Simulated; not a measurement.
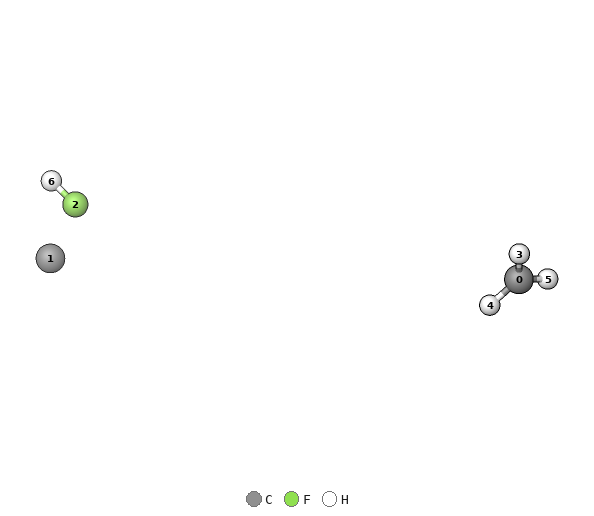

The structure as it stands in the input. Atoms are numbered from 0, in the order of the input.

Input:

```yaml
crystal:
  periodic: [false, false, false]
  atoms:
    - {symbol: C, position_ang: [-4.453153, 4.296214, -2.142422]}
    - {symbol: C, position_ang: [6.645894, -5.492436, 1.770549]}
    - {symbol: F, position_ang: [5.422759, -5.623376, 2.912123]}
    - {symbol: H, position_ang: [-4.639607, 5.033668, -1.346368]}
    - {symbol: H, position_ang: [-3.434546, 4.157153, -2.536350]}
    - {symbol: H, position_ang: [-5.285585, 3.698595, -2.544982]}
    - {symbol: H, position_ang: [5.779015, -5.970441, 3.734600]}
basis:
  gaussian: {orbitals: def2-TZVP}
total_charge: 1
hamiltonian: {xc: pbe0, dispersion: d4}
relax: {f_tol: 0.005, max_steps: 200}
```

It was started with:

```sh
dft run in.yaml --threads 2 --pin off --events-out ev --progress --plain --max-ram 4352MiB
```

Output (its end):

```
Error: geometry relaxation did not converge after 200 steps: max|allowed force component| = 5.79e-2 eV/Å (threshold 5.0e-3). Raise `relax.max_steps` over both its present limit and 200, loosen `relax.f_tol`, or start from a geometry closer to equilibrium. Where this run's directory can be resumed (`checkpoint.write`), a resume goes on for up to `relax.max_steps` more
```

The run did not converge.

Run time: the PBE0-D4/def2-TZVP run behind this (7 atoms in its input) lasted 4.6 min of wall time on 2 threads of Arm Neoverse V1. The host was shared with other jobs. The program was a development build.
